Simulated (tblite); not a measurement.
**C$_{2}$H$_{6}$AlN: energy and gradient calculation**

- system: C$_{2}$H$_{6}$AlN, SMILES C=[C](N)[AlH2]
- method: GFN2-xTB, R-SCC (tblite 0.8.0)

A bond length was changed on purpose from its optimised value.

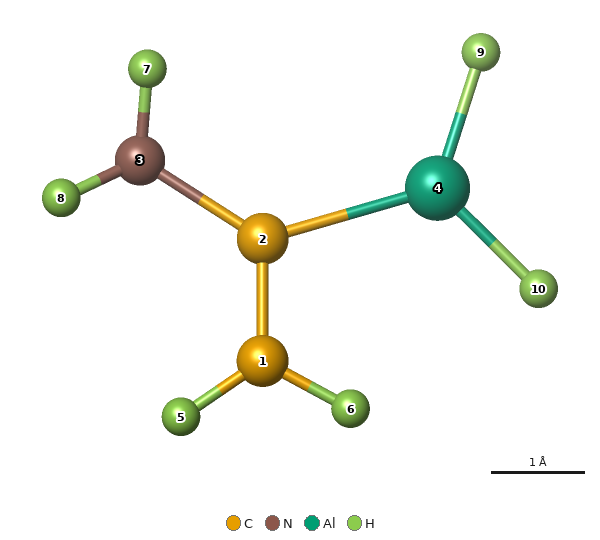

*The structure (ball-and-stick view, seen on its broad side; atoms are numbered from 1 in the order of the input). Sticks mark near contacts.*

**Input (calc.py)**
```python
import json
import numpy as np
from ase import Atom, Atoms
from tblite.ase import TBLite
from ase.units import kJ, mol as mol_
from ase.units import Debye

molecule = Atoms([
    Atom("C", (-1.317282, 0.019067, -0.573669)),
    Atom("C", (-0.075202, -0.119813, -0.071299)),
    Atom("N", (0.784470, -1.446540, -0.239300)),
    Atom("Al", (0.321888, 1.534667, 0.948471)),
    Atom("H", (-1.832032, -0.721413, -1.169069)),
    Atom("H", (-1.862642, 0.931297, -0.350359)),
    Atom("H", (1.780620, -1.353690, -0.121130)),
    Atom("H", (0.507600, -2.082020, -0.975170)),
    Atom("H", (1.694478, 1.842627, 1.619281)),
    Atom("H", (-0.786762, 2.607077, 1.085631)),
])
start = molecule.get_positions()

molecule.calc = TBLite(method="GFN2-xTB", multiplicity=1, accuracy=0.1)
print(f"E: {molecule.get_potential_energy() / (kJ / mol_):.6f} kJ/mol")
print(f"Dipole: {np.linalg.norm(molecule.get_dipole_moment()) / Debye:.4f} D")
print("Charges:", np.round(molecule.get_charges(), 4))
print("Forces (eV/angstrom):")
for a, F in zip(molecule, molecule.get_forces()):
    print(f"{a.symbol:<2} {F[0]:11.6f} {F[1]:11.6f} {F[2]:11.6f}")
json.dump(dict(energy=molecule.get_potential_energy(), forces=molecule.get_forces().tolist(), dipole=molecule.get_dipole_moment().tolist(), charges=molecule.get_charges().tolist(),
               symbols=molecule.get_chemical_symbols(), start=start.tolist(), final=molecule.positions.tolist()), open("results.json", "w"))
```

Hardware: 1 thread of Intel Xeon @ 2.50GHz (Skylake/Cascade Lake), 189 GiB of memory available, shared host.

Command:
```bash
python calc.py
```

**What the program printed**
```
------------------------------------------------------------
  cycle        total energy    energy error   density error
------------------------------------------------------------
      1     -11.11195967511  -1.1255981E+01   5.8047188E-01
      2     -11.23684689208  -1.2488722E-01   4.7908447E-01
      3     -11.23583834840   1.0085437E-03   1.6375292E-01
      4     -11.24576444683  -9.9260984E-03   3.3669509E-02
      5     -11.25122315866  -5.4587118E-03   2.5215333E-02
      6     -11.25239359715  -1.1704385E-03   7.6509309E-03
      7     -11.25256172788  -1.6813073E-04   5.2274690E-03
      8     -11.25263358333  -7.1855449E-05   1.8513035E-03
      9     -11.25263575279  -2.1694567E-06   3.3720298E-04
     10     -11.25263595085  -1.9806055E-07   1.3329034E-04
     11     -11.25263597786  -2.7007559E-08   7.4878853E-05
     12     -11.25263599248  -1.4625295E-08   1.3365504E-05
     13     -11.25263599257  -9.1120000E-11   5.9729730E-06
     14     -11.25263599268  -1.0643042E-10   4.8481244E-07
------------------------------------------------------------

 total:                                   0.010 sec
E: -29543.791734 kJ/mol
Dipole: 1.5826 D
Charges: [-0.0975 -0.0445 -0.3145  0.3576  0.04    0.0672  0.1483  0.1403 -0.1456
 -0.1513]
Forces (eV/angstrom):
C     0.596455   -0.555433    0.032810
C     2.031559   -3.107922   -0.628227
N    -2.566917    3.027158    0.694682
Al    0.260589   -0.213971    0.010612
H    -0.028287    0.022506   -0.002811
H     0.063836    0.000912    0.018308
H    -0.201988    0.364295   -0.110442
H    -0.060182    0.402123   -0.005482
H    -0.070583    0.053248   -0.001631
H    -0.024482    0.007085   -0.007820
```

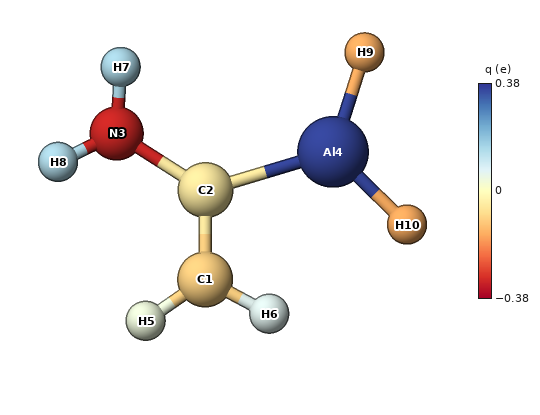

*Mulliken charges, as the colour of each atom (ball-and-stick view, seen on its broad side; atoms are numbered from 1 in the order of the input).*

By element: C −0.10 to −0.04, N −0.31, Al +0.36 and H −0.15 to +0.15 e.

**Results in brief**

```tsv
quantity	value
outcome	converged
total energy	−11.252636 hartree
largest force	4.029 eV/Å
dipole moment	1.58 D
peak memory	0.067 GiB
```

The tblite run behind this (10 atoms in its input) needed 0.43 s on one thread of Intel Xeon at 2.5 GHz (Skylake/Cascade Lake). The machine was shared with other jobs.
